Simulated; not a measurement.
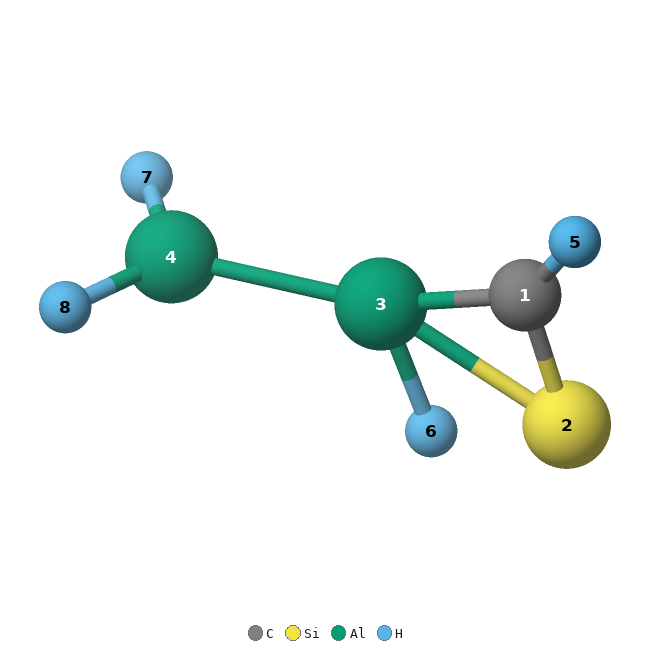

The geometry was computed by an optimisation with PBE0-D4/def2-TZVP. No frequency run is at hand to confirm it as a minimum.

Give these bond angles: Si2–C1–Al3, Si2–C1–H5, Al3–C1–H5, C1–Si2–Al3, C1–Al3–Si2, C1–Al3–Al4, C1–Al3–H6, Si2–Al3–Al4, Si2–Al3–H6, Al4–Al3–H6, Al3–Al4–H7, H7–Al4–H8.

| angle | degrees |
| --- | --- |
| Si2–C1–Al3 | 89.5 |
| Si2–C1–H5 | 129.0 |
| Al3–C1–H5 | 141.5 |
| C1–Si2–Al3 | 46.4 |
| C1–Al3–Si2 | 44.1 |
| C1–Al3–Al4 | 161.7 |
| C1–Al3–H6 | 86.7 |
| Si2–Al3–Al4 | 154.2 |
| Si2–Al3–H6 | 42.6 |
| Al4–Al3–H6 | 111.6 |
| Al3–Al4–H7 | 120.3 |
| H7–Al4–H8 | 119.5 |

The PBE0-D4/def2-TZVP run behind this (8 atoms in its input) needed 27 s (wall time) on 2 threads of AMD EPYC 7R13. The host was shared, so the time is rough. The program was a development build.
